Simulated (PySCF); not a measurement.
System: C₄H₁₁BO₂, SMILES CC[C@H](C)B(O)O.

Vertical TDDFT excitations, B3LYP/def2-SVPD with PySCF, at a GFN2-xTB geometry (no frequency check), gas phase.

> What does its absorption spectrum look like?

The lowest singlet lies at 6.98 eV (178 nm, f = 0.021); the brightest of the first 8 is S7 at 8.14 eV (152 nm), f = 0.093, mainly HOMO → LUMO+3 (96 %). No singlet lies below 3.1 eV (beyond 400 nm), so at this level no vertical transition falls in the visible.


```tsv
state	E (eV)	λ (nm)	f	main character
S1	6.98	178	0.021	HOMO → LUMO (98 %)
S2	7.74	160	0.003	HOMO−1 → LUMO (95 %)
S3	7.78	159	0.020	HOMO → LUMO+2 (72 %)
S4	7.82	159	0.002	HOMO−3 → LUMO (86 %)
S5	7.84	158	0.008	HOMO → LUMO+1 (78 %)
S6	8.00	155	0.022	HOMO−2 → LUMO (90 %)
S7	8.14	152	0.093	HOMO → LUMO+3 (96 %)
S8	8.52	145	0.010	HOMO−1 → LUMO+2 (79 %)
```

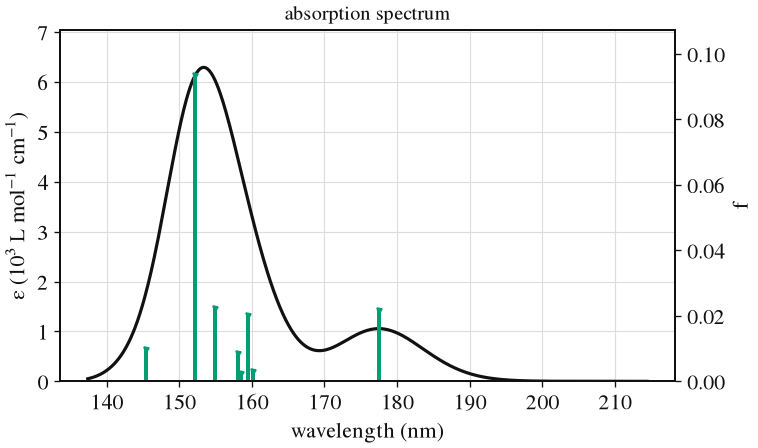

The lowest 8 singlet states are shown; each is broadened by a Gaussian of 1/e half-width 0.33 eV. Sticks give oscillator strengths (right axis).

Caveats: states above the negative HOMO energy depend on the basis; the tight-binding geometry is rougher than a DFT one and adds to the error; one conformer of a flexible molecule; core orbitals are frozen in the response.

Timing: the TDDFT B3LYP/def2-SVPD run behind this (18 atoms in its input) took 57 s on one thread of Arm Neoverse V1, with a peak memory of 0.9 GiB. The host was shared with other jobs.
